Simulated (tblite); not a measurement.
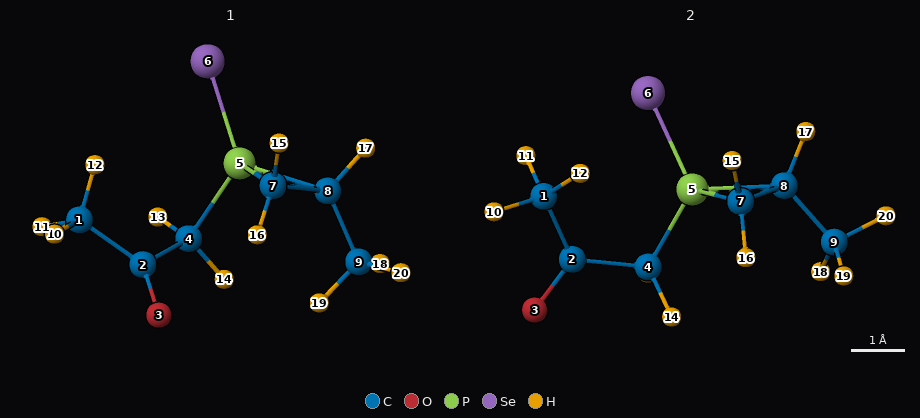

Two geometries of C6H11OPSe, drawn at one scale. One is the start of a relaxation, the other its converged end. Style: ball-and-stick. Shown at a tilt.

Level of theory: GFN2-xTB geometry optimisation, gas phase in tblite 0.8.0. 

> Which one is relaxed?

Structure 1 is the relaxed one. The largest move after the best rigid fit is that of O3, 2.12 Å. Largest moves by element: O 2.12 Å, H 1.56 Å, C 0.74 Å, Se 0.72 Å, P 0.54 Å. Near-neighbour distances that change, for instance: C1–Se6 2.989 → 4.064 Å, C4–P5 1.778 → 1.860 Å, C1–H10 1.142 → 1.087 Å, P5–C8 1.785 → 1.835 Å. Among the angles between lasting bonds that change: Se6–P5–C8 114.1° → 126.7°, C4–P5–C8 123.7° → 111.3°, C1–C2–C4 122.7° → 113.8°. Groups turn about C2–C4 by about 75°, C8–C9 by about 55°, C4–P5 by about 55°. Over 240 geometry steps the energy falls by 109.5 kJ/mol.
